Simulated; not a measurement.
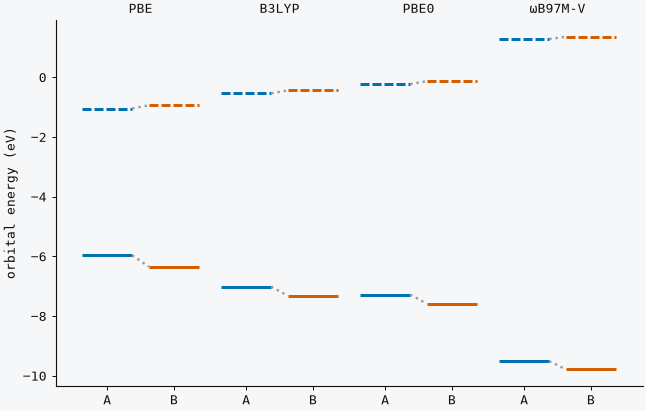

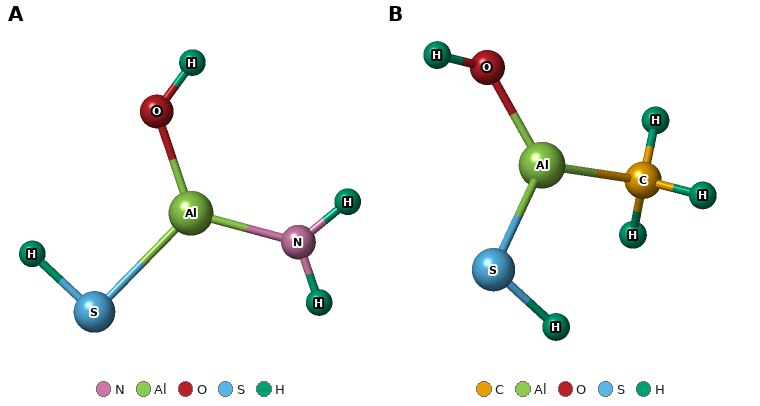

One change: A, AlNH₄SO (SMILES [NH2][Al]([OH])[SH]), becomes B, CH₅AlOS (SMILES [CH3][Al]([OH])[SH]). NH₂ on Al is replaced by CH₃. HOMO (solid) and LUMO (dashed) computed in def2-TZVPP at PBE0-D4/def2-TZVP geometries, both minima by their frequencies, gas phase. Empty levels above zero depend strongly on the basis.

What does the change do to HOMO and LUMO?

PBE: the HOMO falls by 0.38 eV, the LUMO rises by 0.11 eV, and the separation goes from 4.91 to 5.41 eV. B3LYP: the HOMO falls by 0.30 eV, the LUMO rises by 0.10 eV, and the separation goes from 6.48 to 6.88 eV. PBE0: the HOMO falls by 0.30 eV, the LUMO rises by 0.10 eV, and the separation goes from 7.05 to 7.45 eV. ωB97M-V: the HOMO falls by 0.28 eV, the LUMO rises by 0.07 eV, and the separation goes from 10.79 to 11.14 eV.

Do the functionals agree on the effect?

They agree on the direction for both levels; the HOMO shift lies between −0.38 and −0.28 eV and the LUMO shift between 0.07 and 0.11 eV, while the separations themselves differ by up to 5.9 eV between functionals.
